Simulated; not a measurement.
# Heat capacity of GeCl from its phonons

A single layer of GeCl with a hexagonal cell, 5.0 Å from its lowest to its highest nuclei, with a = 4.125 Å in the plane. The phonons behind the curve were computed with PBEsol by linear response on a 3 × 3 × 1 mesh of wavevectors.

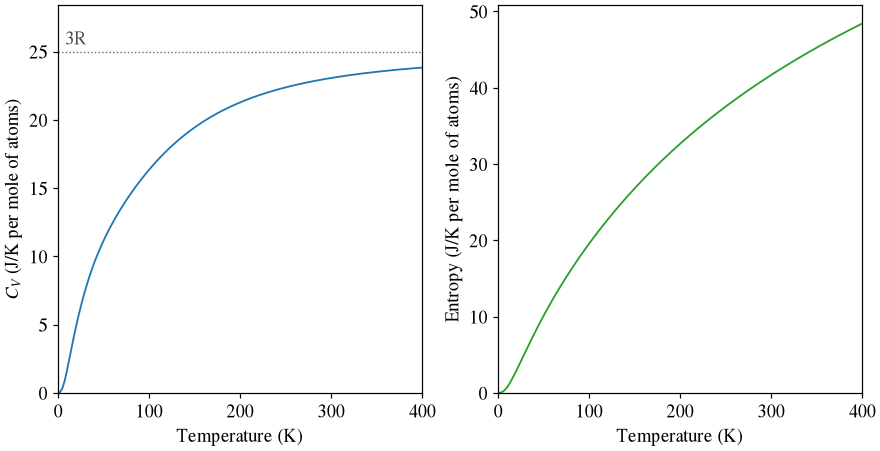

At 300 K the heat capacity is 23.1 J/K per mole of atoms, 92 % of the classical 3R = 24.9. Half of 3R is reached at 60 K and 90 % at 254 K. The highest phonon frequency is 428 cm⁻¹, which corresponds to 616 K: far below that temperature the stiffest modes are hardly excited. The vibrational entropy at 300 K is 41.6 J/K per mole of atoms. All of this is harmonic, at constant volume.

Run time: 7.4 min on 4 threads of Arm Neoverse V1, shared host (DFPT phonons, PBEsol, GeCl, 4 atoms, k-mesh 9×9×1, cutoff 420 eV, q-mesh 3×3×1).
